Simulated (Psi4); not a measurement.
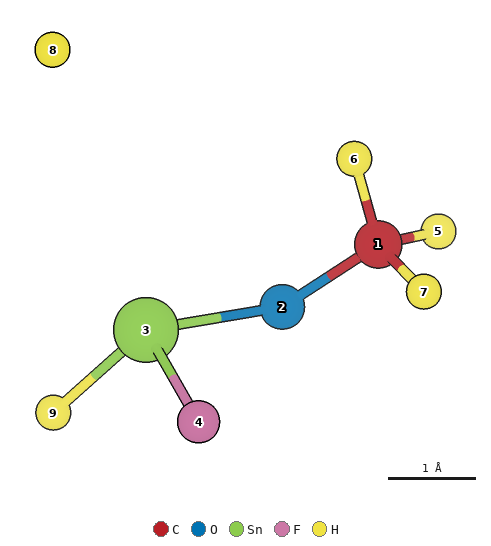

Fig. 1: The input geometry (ball-and-stick view, seen at a tilt; atoms are numbered from 1 in the order of the input). Sticks mark near contacts. Bond lengths as drawn: C–H 1.09 to 1.10 Å, C–O 1.41 Å, F–Sn 1.92 Å, H–Sn 1.69 Å and O–Sn 1.95 Å.

## Single-point calculation, with input and output: CH₅FOSn (part 1 of 2)

- system: CH₅FOSn
- method: PBE/def2-SVP, UKS, dispersion D3(BJ), core potentials def2 (Psi4 1.11)

## What the program printed
```
Psi4 1.11 release

   => Loading Basis Set <=

    Name: DEF2-SVP
    Role: ORBITAL
    Keyword: BASIS

    !!!  WARNING: ECP capability is in beta. Please check occupations closely.  !!!

         ---------------------------------------------------------
                                   SCF
                              UHF Reference
                        1 Threads,   1525 MiB Core
         ---------------------------------------------------------

  ==> Geometry <==

    Molecular point group: c1
    Full point group: C1

    Geometry (in Angstrom), charge = 0, multiplicity = 1:

       Center              X                  Y                   Z               Mass
    ------------   -----------------  -----------------  -----------------  -----------------
         C            0.169184611705     1.476415344008    -2.044458933180    12.000000000000
         O            0.169184611705     1.476415344008    -0.635154933180    15.994914619570
         SN           0.169184611705    -0.197399707190     0.356452946697   119.902201630000
         F           -1.497705300656    -1.045595290690    -0.090151941496    18.998403162730
         H            0.318065976352     2.505417519569    -2.382409613895     1.007825032230
         H            0.978766293858     0.864931191498    -2.466364248685     1.007825032230
         H           -0.781689218133     1.116193666285    -2.453444261489     1.007825032230
         H            2.789041939776    -2.513137830351    -0.979399640787     1.007825032230
         H            0.101260225441     0.210683763817     1.996802614545     1.007825032230

  Running in c1 symmetry.

  Rotational constants: A =      0.19805  B =      0.08919  C =      0.07302 [cm^-1]
  Rotational constants: A =   5937.29761  B =   2673.80961  C =   2189.09763 [MHz]
  Nuclear repulsion =  211.510801943793155

  Charge       = 0
  Multiplicity = 1
  Electrons    = 50
  Nalpha       = 25
  Nbeta        = 25

  ==> Algorithm <==

  SCF Algorithm Type is DF.
  DIIS enabled.
  MOM disabled.
  Fractional occupation disabled.
  Guess Type is SAD.
  Energy threshold   = 1.00e-06
  Density threshold  = 1.00e-06
  Integral threshold = 1.00e-12

  ==> Primary Basis <==

  Basis Set: DEF2-SVP
    Blend: DEF2-SVP
    Number of shells: 43
    Number of basis functions: 93
    Number of Cartesian functions: 98
    Spherical Harmonics?: true
    Max angular momentum: 2

  Core potential: DEF2-SVP
    Number of shells: 4
    Number of ECP primitives: 18
    Number of ECP core electrons: 28
    Max angular momentum: 3

   => Loading Basis Set <=

    Name: (DEF2-SVP AUX)
    Role: JKFIT
    Keyword: DF_BASIS_SCF

  ==> Integral Setup <==

  DFHelper Memory: AOs need 0.037 GiB; user supplied 1.118 GiB.
  SCF_SUBTYPE=INCORE selected. In-core MEM_DF algorithm will be used.
  Using in-core AOs.

  ==> MemDFJK: Density-Fitted J/K Matrices <==

    J tasked:                   Yes
    K tasked:                   Yes
    wK tasked:                   No
    Memory [MiB]:              1144
    Algorithm:                 Core
    Schwarz Cutoff:           1E-12
    Mask sparsity (%):       4.9948
    Fitting Condition:        1E-10

   => Auxiliary Basis Set <=

  Basis Set: (DEF2-SVP AUX)
    Blend: DEF2-UNIVERSAL-JKFIT
    Number of shells: 151
    Number of basis functions: 537
    Number of Cartesian functions: 684
    Spherical Harmonics?: true
    Max angular momentum: 5

  Minimum eigenvalue in the overlap matrix is 1.1695813739E-02.
  Reciprocal condition number of the overlap matrix is 2.2774812830E-03.
    Using symmetric orthogonalization.

  ==> Pre-Iterations <==

  SCF Guess: Superposition of Atomic Densities via on-the-fly atomic UHF (no occupation information).

   -------------------------
    Irrep   Nso     Nmo
   -------------------------
     A         93      93
   -------------------------
    Total      93      93
   -------------------------

  ==> Iterations <==

                           Total Energy        Delta E     RMS |[F,P]|

   @DF-UHF iter SAD:  -425.52414340881450   -4.25524e+02   0.00000e+00
  Mixing beta HOMO/LUMO orbitals (25,26)
   @DF-UHF iter   1:  -427.91482387039389   -2.39068e+00   6.01020e-03 DIIS/ADIIS
   @DF-UHF iter   2:  -428.03649295714450   -1.21669e-01   5.19708e-03 DIIS/ADIIS
   @DF-UHF iter   3:  -428.11394843099123   -7.74555e-02   3.86580e-03 DIIS/ADIIS
   @DF-UHF iter   4:  -428.16150334160307   -4.75549e-02   4.14216e-04 DIIS/ADIIS
   @DF-UHF iter   5:  -428.16397739536285   -2.47405e-03   1.78343e-04 DIIS/ADIIS
   @DF-UHF iter   6:  -428.16428571024016   -3.08315e-04   7.49116e-05 DIIS
   @DF-UHF iter   7:  -428.16438452509345   -9.88149e-05   4.31203e-05 DIIS
   @DF-UHF iter   8:  -428.16441918364870   -3.46586e-05   2.32823e-05 DIIS
   @DF-UHF iter   9:  -428.16443354834246   -1.43647e-05   1.11229e-05 DIIS
   @DF-UHF iter  10:  -428.16443713739284   -3.58905e-06   4.87143e-06 DIIS
   @DF-UHF iter  11:  -428.16443775929292   -6.21900e-07   2.12968e-06 DIIS
   @DF-UHF iter  12:  -428.16443786744901   -1.08156e-07   8.68536e-07 DIIS
  Energy and wave function converged.

    Wavefunction stable under totally symmetric rotations.
    Lowest totally symmetric eigenvalue: 0.147823
    Lowest UHF->UHF stability eigenvalues:
       A 0.147823

    Stability analysis over.

  ==> Post-Iterations <==

   @Spin Contamination Metric:   9.871093809E-01
   @S^2 Expected:                0.000000000E+00
   @S^2 Observed:                9.871093809E-01
   @S   Expected:                0.000000000E+00
   @S   Observed:                0.000000000E+00

    Orbital Energies [Eh]
    ---------------------

    Alpha Occupied:

       1A    -26.219967     2A    -20.538963     3A    -11.282367
       4A     -5.901559     5A     -4.094190     6A     -4.093094
       7A     -4.089100     8A     -1.488929     9A     -1.383839
      10A     -1.358079    11A     -1.357147    12A     -1.356395
      13A     -1.344103    14A     -1.275258    15A     -0.900511
      16A     -0.681492    17A     -0.620591    18A     -0.615450
      19A     -0.598599    20A     -0.586489    21A     -0.583356
      22A     -0.513915    23A     -0.501784    24A     -0.446507
      25A     -0.438821

    Alpha Virtual:

      26A     -0.000894    27A      0.122118    28A      0.139784
      29A      0.186555    30A      0.223275    31A      0.263369
      32A      0.276268    33A      0.282670    34A      0.361970
      35A      0.389331    36A      0.432202    37A      0.449260
      38A      0.516641    39A      0.538220    40A      0.585735
      41A      0.620270    42A      0.641716    43A      0.659961
      44A      0.680787    45A      0.790600    46A      0.839192
      47A      0.870955    48A      0.894491    49A      0.901350
      50A      0.968291    51A      1.038367    52A      1.282469
      53A      1.305604    54A      1.423080    55A      1.531484
      56A      1.564296    57A      1.578596    58A      1.582581
      59A      1.590315    60A      1.610662    61A      1.631387
      62A      1.690508    63A      1.783789    64A      1.797174
      65A      1.806380    66A      1.870426    67A      2.000041
      68A      2.027247    69A      2.039750    70A      2.109358
      71A      2.153249    72A      2.176344    73A      2.200195
      74A      2.538056    75A      2.643147    76A      2.658888
      77A      3.005125    78A      3.018764    79A      3.050400
      80A      3.194333    81A      3.278035    82A      3.410705
      83A      3.423573    84A      3.518525    85A      3.524429
      86A      3.538220    87A      3.552039    88A      3.638908
      89A      3.760133    90A     15.109195    91A     15.581486
      92A     15.875797    93A     52.445109

    Beta Occupied:

       1A    -26.223341     2A    -20.544239     3A    -11.282111
       4A     -5.907127     5A     -4.099103     6A     -4.095058
       7A     -4.093357     8A     -1.497466     9A     -1.389960
      10A     -1.364553    11A     -1.360839    12A     -1.360063
      13A     -1.349907    14A     -1.286225    15A     -0.902859
      16A     -0.709341    17A     -0.629604    18A     -0.622767
      19A     -0.611862    20A     -0.594499    21A     -0.588660
      22A     -0.538666    23A     -0.471484    24A     -0.449153
      25A     -0.357676

    Beta Virtual:

      26A      0.054227    27A      0.099354    28A      0.116134
      29A      0.175724    30A      0.209099    31A      0.261449
      32A      0.274819    33A      0.276118    34A      0.342726
      35A      0.380395    36A      0.418378    37A      0.429793
      38A      0.494739    39A      0.509154    40A      0.567605
      41A      0.608703    42A      0.654400    43A      0.676040
      44A      0.778044    45A      0.781911    46A      0.835944
      47A      0.870672    48A      0.894735    49A      0.900642
      50A      0.942170    51A      1.034567    52A      1.275838
      53A      1.298895    54A      1.418501    55A      1.528674
      56A      1.563409    57A      1.582624    58A      1.624290
      59A      1.679754    60A      1.712272    61A      1.713227
      62A      1.728951    63A      1.773062    64A      1.785756
      65A      1.799960    66A      1.858611    67A      1.999204
      68A      2.019651    69A      2.037605    70A      2.107614
      71A      2.140573    72A      2.175693    73A      2.197001
      74A      2.537484    75A      2.642420    76A      2.657805
      77A      2.999326    78A      3.014449    79A      3.042190
      80A      3.191599    81A      3.273629    82A      3.406090
      83A      3.420559    84A      3.515944    85A      3.521249
      86A      3.531515    87A      3.548197    88A      3.633086
      89A      3.756033    90A     15.095617    91A     15.578883
      92A     15.872565    93A     52.442864

    Final Occupation by Irrep:
              A
    DOCC [    25 ]
    SOCC [     0 ]
    NA   [    25 ]
    NB   [    25 ]

  @DF-UHF Final Energy:  -428.16443786744901

   => Energetics <=

    Nuclear Repulsion Energy =            211.5108019437931546
    One-Electron Energy =               -1094.7500794577392753
    Two-Electron Energy =                 455.0748396464971393
    Total Energy =                       -428.1644378674490099

  UHF NO Occupations:
  HONO-2 :   23  A 1.9988711
  HONO-1 :   24  A 1.9970626
  HONO-0 :   25  A 1.1483635
  LUNO+0 :   26  A 0.8516365
  LUNO+1 :   27  A 0.0029374
  LUNO+2 :   28  A 0.0011289
  LUNO+3 :   29  A 0.0002991

Computation Completed

Properties will be evaluated at   0.000000,   0.000000,   0.000000 [a0]

Properties computed using the SCF density matrix

 Multipole Moments:

 ------------------------------------------------------------------------------------
     Multipole            Electronic (a.u.)      Nuclear  (a.u.)        Total (a.u.)
 ------------------------------------------------------------------------------------

 L = 1.  Multiply by 2.5417464519 to convert [e a0] to [Debye]
 Dipole X            :          8.6173587           -7.5272638            1.0900949
 Dipole Y            :        -17.3726922           17.1979287           -0.1747635
 Dipole Z            :         31.3861208          -31.3736316            0.0124892
 Magnitude           :                                                    1.1040856

 ------------------------------------------------------------------------------------

	total time  =          7 seconds =       0.12 minutes

   => Loading Basis Set <=

    Name: DEF2-SVP
    Role: ORBITAL
    Keyword: BASIS

    !!!  WARNING: ECP capability is in beta. Please check occupations closely.  !!!

   => PBE-D3(BJ): Empirical Dispersion <=

        s6 =       1.000000
        s8 =       0.787500
        a1 =       0.428900
        a2 =       4.440700

         ---------------------------------------------------------
                                   SCF
                              UKS Reference
                        1 Threads,   1525 MiB Core
         ---------------------------------------------------------

  ==> Geometry <==

    Molecular point group: c1
    Full point group: C1

    Geometry (in Angstrom), charge = 0, multiplicity = 1:
```

The Psi4 run behind this (9 atoms in its input) took 22 s of wall time on one thread of Intel Xeon Platinum 8259CL (Skylake/Cascade Lake). Launch command: `psi4 -i job.inp -o job.out -n 1`. The host was shared, so the time is rough.
